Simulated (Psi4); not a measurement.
# GeHF2 (SMILES [F][GeH][F]) at UB2PLYP/def2-SVP (density fitting, density fitting for correlation, sweep point 7)

Aim: the vertical electron affinity of GeHF2 at UB2PLYP/def2-SVP (density fitting, density fitting for correlation, sweep point 7), from 2 runs. The job is set up through a Python script.

Program for the calculation: Psi4 1.11.

**1. The structure to begin with**

GeHF2: 4 atoms, total charge 0, spin state doublet. As SMILES, `[F][GeH][F]`. The coordinates come from a PBE0-D4/def2-TZVP relaxation.

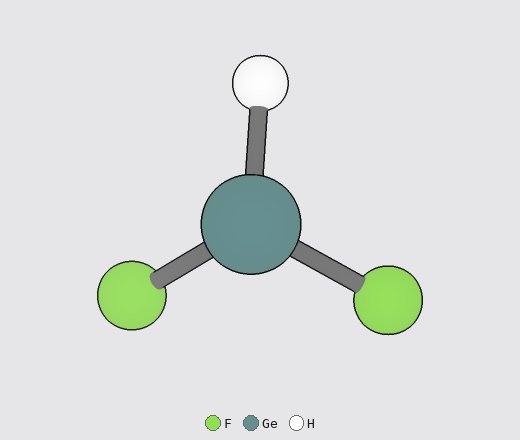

Viewed from a chosen angle; fluorine green, germanium teal, hydrogen white.

**2. The energy at UB2PLYP/def2-SVP (density fitting, density fitting for correlation, sweep point 7)**

File f2geh.py:

```python
import psi4

psi4.set_memory('1600 MB')
psi4.set_num_threads(1)
psi4.core.set_output_file('output.dat', False)

geom = psi4.geometry("""
0 2
F     -0.250300    -0.050400     1.551900
Ge     0.499400    -0.086500    -0.009500
F     -0.446800    -1.234800    -0.896800
H      0.253200     1.311400    -0.665800
units angstrom
symmetry c1
""")

options = {'basis': 'def2-SVP', 'reference': 'uks', 'puream': True, 'scf_type': 'df', 'dft_radial_points': 99, 'dft_spherical_points': 590, 'num_frozen_docc': 11, 'd_convergence': 1e-10, 'e_convergence': 1e-10, 'maxiter': 150}
psi4.set_options(options)

E, wfn = psi4.energy('b2plyp', return_wfn=True)
print(f'b2plyp energy: {E:.10f} Eh')
for k, v in sorted(psi4.core.scalar_variables().items()):
    print(f'{k:45s} {v:18.10f}')
```

On the command line:

```
$ python f2geh.py
```

output.dat:

```text
[...]
  Running in c1 symmetry.
[...]
  Nuclear repulsion =  206.082072780868685
[...]
  Multiplicity = 2
[...]
  Nalpha       = 26
  Nbeta        = 25
[...]
    Number of basis functions: 65
[...]
   @DF-UKS iter   1: -2275.16498605795414   -3.00918e+00   3.34794e-02 DIIS/ADIIS
[...]
   @DF-UKS iter  18: -2276.18117314589244   -2.72848e-12   3.12005e-11 DIIS
[...]
   @S^2 Observed:                7.553270950E-01
[...]
    Orbital Energies [Eh]
    ---------------------
    Alpha Occupied:
       1A   -401.491907     2A    -50.813033     3A    -45.167174
       4A    -45.165787     5A    -45.165304     6A    -25.340751
       7A    -25.340708     8A     -6.690873     9A     -4.784463
      10A     -4.782149    11A     -4.779537    12A     -1.475239
      13A     -1.466677    14A     -1.458999    15A     -1.457652
      16A     -1.456522    17A     -1.307219    18A     -1.283128
      19A     -0.664623    20A     -0.551737    21A     -0.542490
      22A     -0.528416    23A     -0.504340    24A     -0.489291
      25A     -0.471485    26A     -0.317807
    Alpha Virtual:
[...]
  @DF-UKS Final Energy: -2276.18117314589244
   => Energetics <=
    Nuclear Repulsion Energy =            206.0820727808686854
    One-Electron Energy =               -3584.1672571994686223
    Two-Electron Energy =                1149.7257725260174084
    DFT Exchange-Correlation Energy =     -47.8217612533097167
    Empirical Dispersion Energy =           0.0000000000000000
    VV10 Nonlocal Energy =                  0.0000000000000000
    Total Energy =                      -2276.1811731458924442
[...]
 Multipole Moments:
 ------------------------------------------------------------------------------------
     Multipole            Electronic (a.u.)      Nuclear  (a.u.)        Total (a.u.)
 ------------------------------------------------------------------------------------
 L = 1.  Multiply by 2.5417464519 to convert [e a0] to [Debye]
 Dipole X            :          2.4458162           -1.5990694            0.8467469
 Dipole Y            :         -0.0127368            0.5568260            0.5440893
 Dipole Z            :         -0.1903424           -0.1408755           -0.3312179
 Magnitude           :                                                    1.0595842
[...]
```

The script printed:

```text
b2plyp energy: -2276.3716067319 Eh
B2PLYP DOUBLE-HYBRID CORRECTION ENERGY             -0.1904335860
B2PLYP TOTAL ENERGY                             -2276.3716067319
CURRENT ENERGY                                  -2276.3716067319
CURRENT REFERENCE ENERGY                        -2276.1811731459
DD SOLVATION ENERGY                                 0.0000000000
DFT FUNCTIONAL TOTAL ENERGY                     -2276.1811731459
DFT TOTAL ENERGY                                -2276.3716067319
DFT VV10 ENERGY                                     0.0000000000
DFT XC ENERGY                                     -47.8217612533
DOUBLE-HYBRID CORRECTION ENERGY                    -0.1904335860
GRID ELECTRONS ALPHA                               26.0000015631
GRID ELECTRONS BETA                                25.0000014074
GRID ELECTRONS TOTAL                               51.0000029705
NUCLEAR REPULSION ENERGY                          206.0820727809
ONE-ELECTRON ENERGY                             -3584.1672571995
PCM POLARIZATION ENERGY                             0.0000000000
PE ENERGY                                           0.0000000000
SCF ITERATION ENERGY                            -2276.1811731459
SCF ITERATIONS                                     18.0000000000
SCF TOTAL ENERGY                                -2276.1811731459
TWO-ELECTRON ENERGY                              1149.7257725260
XC GRID RADIAL POINTS                              99.0000000000
XC GRID SPHERICAL POINTS                          590.0000000000
XC GRID TOTAL POINTS                           224037.0000000000
```

It took 13 s on 1 thread of AMD EPYC 7R43 (Zen 3), shared host; peak memory 0.56 GiB.

**3. The singlet anion, same level**

File job.py:

```python
import psi4

psi4.set_memory(1600000000)
psi4.set_num_threads(1)
psi4.core.set_output_file('f2geh.out', False)

molecule = psi4.geometry("""
-1 1
F     -0.250300    -0.050400     1.551900
Ge     0.499400    -0.086500    -0.009500
F     -0.446800    -1.234800    -0.896800
H      0.253200     1.311400    -0.665800
units angstrom
symmetry c1
""")

options = {'puream': True, 'scf_type': 'df', 'dft_radial_points': 99, 'dft_spherical_points': 590, 'num_frozen_docc': 11, 'd_convergence': 1e-10, 'e_convergence': 1e-10}
psi4.set_options(options)

e_tot = psi4.energy("b2plyp/def2-SVP", molecule=molecule)
print(f'b2plyp/def2-SVP energy: {e_tot:.10f} Eh')
for k, v in sorted(psi4.core.scalar_variables().items()):
    print(f'{k:45s} {v:18.10f}')
```

On the command line:

```
$ python job.py
```

f2geh.out:

```text
[...]
  Running in c1 symmetry.
[...]
  Nuclear repulsion =  206.082072780868685
[...]
  Multiplicity = 1
[...]
  Nalpha       = 26
  Nbeta        = 26
[...]
    Number of basis functions: 65
[...]
   @DF-RKS iter   1: -2275.02799624013005   -2.87219e+00   3.45686e-02 ADIIS/DIIS
[...]
   @DF-RKS iter  14: -2276.22720923357429   -4.09273e-12   9.99711e-11 DIIS
[...]
    Orbital Energies [Eh]
    ---------------------
    Doubly Occupied:
       1A   -401.179868     2A    -50.502437     3A    -44.855686
       4A    -44.855347     5A    -44.854826     6A    -25.085954
       7A    -25.085910     8A     -6.378899     9A     -4.472569
      10A     -4.470618    11A     -4.466404    12A     -1.171950
      13A     -1.158997    14A     -1.146269    15A     -1.145724
      16A     -1.143951    17A     -1.053071    18A     -1.028156
      19A     -0.397749    20A     -0.303277    21A     -0.289832
      22A     -0.279487    23A     -0.258780    24A     -0.247862
      25A     -0.204693    26A      0.003462
[...]
  @DF-RKS Final Energy: -2276.22720923357429
   => Energetics <=
    Nuclear Repulsion Energy =            206.0820727808686854
    One-Electron Energy =               -3598.5894517982319485
    Two-Electron Energy =                1164.2528225071000634
    DFT Exchange-Correlation Energy =     -47.9726527233112776
    Empirical Dispersion Energy =           0.0000000000000000
    VV10 Nonlocal Energy =                  0.0000000000000000
    Total Energy =                      -2276.2272092335742855
[...]
 Multipole Moments:
 ------------------------------------------------------------------------------------
     Multipole            Electronic (a.u.)      Nuclear  (a.u.)        Total (a.u.)
 ------------------------------------------------------------------------------------
 L = 1.  Multiply by 2.5417464519 to convert [e a0] to [Debye]
 Dipole X            :          1.3209340           -1.5990694           -0.2781354
 Dipole Y            :         -0.4303851            0.5568260            0.1264409
 Dipole Z            :          0.1019339           -0.1408755           -0.0389416
 Magnitude           :                                                    0.3079984
[...]
```

The script printed:

```text
b2plyp/def2-SVP energy: -2276.4211832685 Eh
B2PLYP DOUBLE-HYBRID CORRECTION ENERGY             -0.1939740349
B2PLYP TOTAL ENERGY                             -2276.4211832685
CURRENT ENERGY                                  -2276.4211832685
CURRENT REFERENCE ENERGY                        -2276.2272092336
DD SOLVATION ENERGY                                 0.0000000000
DFT FUNCTIONAL TOTAL ENERGY                     -2276.2272092336
DFT TOTAL ENERGY                                -2276.4211832685
DFT VV10 ENERGY                                     0.0000000000
DFT XC ENERGY                                     -47.9726527233
DOUBLE-HYBRID CORRECTION ENERGY                    -0.1939740349
GRID ELECTRONS ALPHA                               26.0000015520
GRID ELECTRONS BETA                                26.0000015520
GRID ELECTRONS TOTAL                               52.0000031040
NUCLEAR REPULSION ENERGY                          206.0820727809
ONE-ELECTRON ENERGY                             -3598.5894517982
PCM POLARIZATION ENERGY                             0.0000000000
PE ENERGY                                           0.0000000000
SCF ITERATION ENERGY                            -2276.2272092336
SCF ITERATIONS                                     14.0000000000
SCF TOTAL ENERGY                                -2276.2272092336
TWO-ELECTRON ENERGY                              1164.2528225071
XC GRID RADIAL POINTS                              99.0000000000
XC GRID SPHERICAL POINTS                          590.0000000000
XC GRID TOTAL POINTS                           224037.0000000000
```

Wall time 6.6 s (1 thread of AMD EPYC 7R43 (Zen 3), shared host); peak memory 0.56 GiB.

**4. Summary of results**

At UB2PLYP/def2-SVP (density fitting, density fitting for correlation, sweep point 7), 11 core orbitals frozen:

```
                                                               quantity           value
                                            doublet GeHF2: total energy  -2276.37161 Eh
doublet GeHF2: HOMO energy (SCF part's orbitals) (highest over α and β)        -8.65 eV
 doublet GeHF2: LUMO energy (SCF part's orbitals) (lowest over α and β)        -2.61 eV
                                                    doublet GeHF2: ⟨S²⟩           0.755
                                            singlet anion: total energy  -2276.42118 Eh
                       singlet anion: HOMO energy (SCF part's orbitals)         0.09 eV
                       singlet anion: LUMO energy (SCF part's orbitals)         8.15 eV
   singlet anion: HOMO–LUMO gap (to an unbound level, set by the basis)         8.05 eV
                      vertical electron affinity (to the singlet anion)        1.349 eV
```

What this shows: At fixed nuclei the extra electron is bound by 1.35 eV (31 kcal/mol). The basis has no diffuse functions, so the error can pass this value. The HOMO (singlet anion) lies at positive energy, 0.09 eV; only total energies tell whether the electron is bound.
